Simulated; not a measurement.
**AlF2H···C2H4: density, localisation and related maps**

Input

```
crystal:
  periodic: [false, false, false]
  atoms:
    - {symbol: Al, position_ang: [-1.101072, 0.786210, 0.367247]}
    - {symbol: C, position_ang: [1.244922, -0.178502, -0.029538]}
    - {symbol: C, position_ang: [0.351571, -1.028542, -0.541954]}
    - {symbol: H, position_ang: [-2.342082, -0.014109, -0.171449]}
    - {symbol: F, position_ang: [-0.601668, 2.133370, -0.457985]}
    - {symbol: F, position_ang: [-0.768944, 0.744815, 1.989991]}
    - {symbol: H, position_ang: [1.667921, 0.623048, -0.624694]}
    - {symbol: H, position_ang: [1.568812, -0.254446, 1.002516]}
    - {symbol: H, position_ang: [0.039487, -0.968039, -1.579766]}
    - {symbol: H, position_ang: [-0.058946, -1.843804, 0.045531]}
basis:
  gaussian: {orbitals: def2-TZVPP}
hamiltonian: {xc: pbe0, dispersion: d4}
output: {orbitals: {seedname: orbitals}}
```

Launched as:

```sh
dft run in.yaml --threads 4 --pin off --events-out ev --progress --plain --max-ram 9574MiB
```

The product side of a reaction path; geometry: PBE0-D4/def2-TZVP.

Method: RKS PBE0-D4/def2-TZVPP.

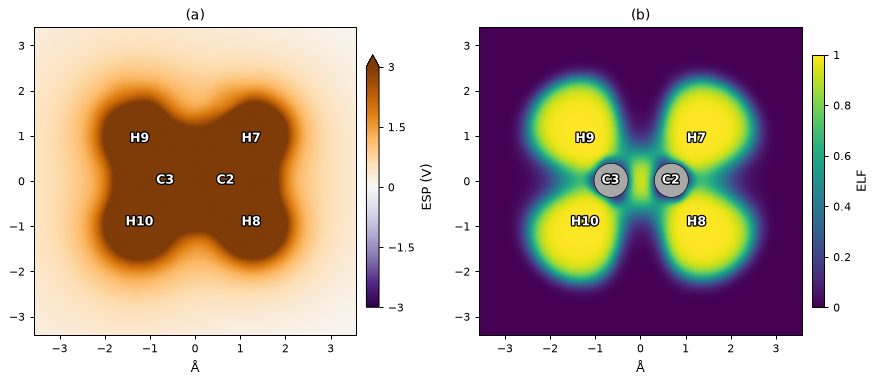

Figure 1. (a) electrostatic potential; (b) electron localisation function on the plane of atoms C2, C3 and H9. Grey discs cover the atomic cores in the ELF map.

Q: What does the map show?

A: Atoms in the plane: C and H.
C–C (1.34 Å): the ELF peaks at about 0.90 between the atoms (a multiple bond).
C–H (1.08 Å): the ELF climbs to about 1 towards the hydrogen, as it does in any bond to H; an ordinary covalent bond to hydrogen.
The potential has no marked negative region in this plane.

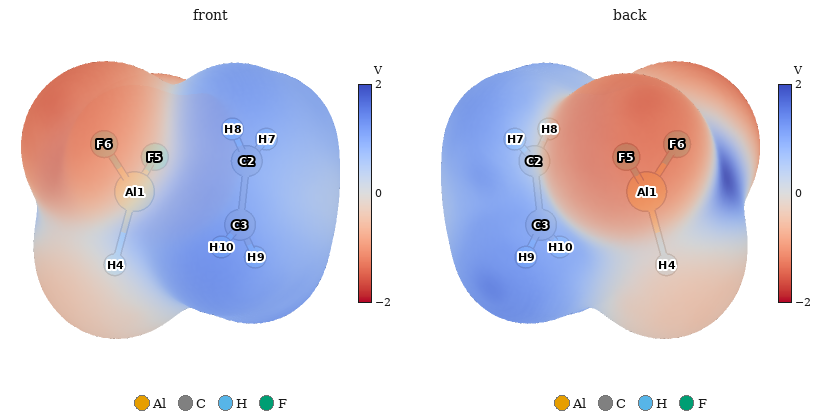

Figure 2. The molecular electrostatic potential painted on the density surface at 0.001 e/bohr³, seen from the front and from behind; the colour scale runs from red (negative) to blue (positive).

Q: Describe the electrostatic potential map.

A: The most negative region (about −1.4 V) lies over F5 and F6, the most positive (about +1.6 V) over Al1.

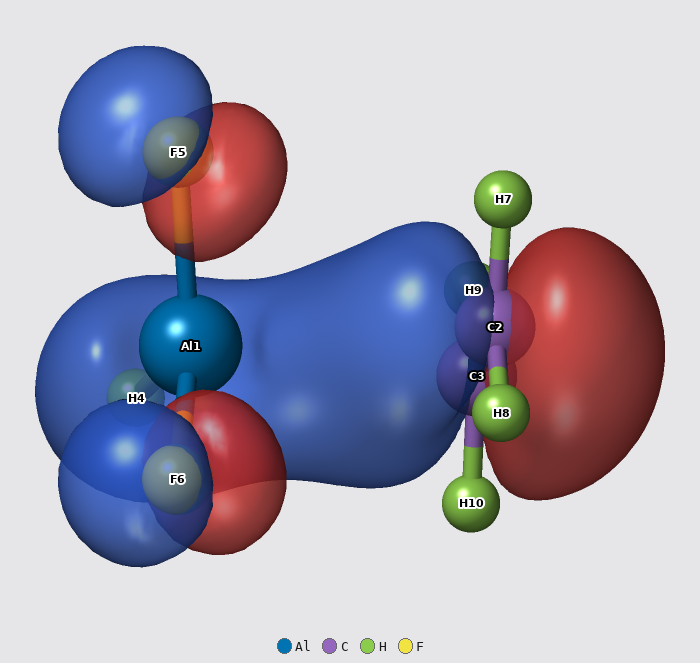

Figure 3. The HOMO−1 at ±0.1 Å⁻³ᐟ² (blue and red are the two phases), seen from one side.

Q: Describe this orbital and give its energy.

A: It lies mainly on C3 (about 25 %), C2 (about 20 %), F5 (about 15 %), F6 (about 15 %), Al1 (about 15 %) and H4 (about 10 %). Its energy is −10.14 eV.

Time and hardware: the PBE0-D4/def2-TZVPP run behind this (10 atoms in its input) took 2.6 s of wall time on 4 threads of Arm Neoverse V1. The host was shared with other jobs. The program was a development build.
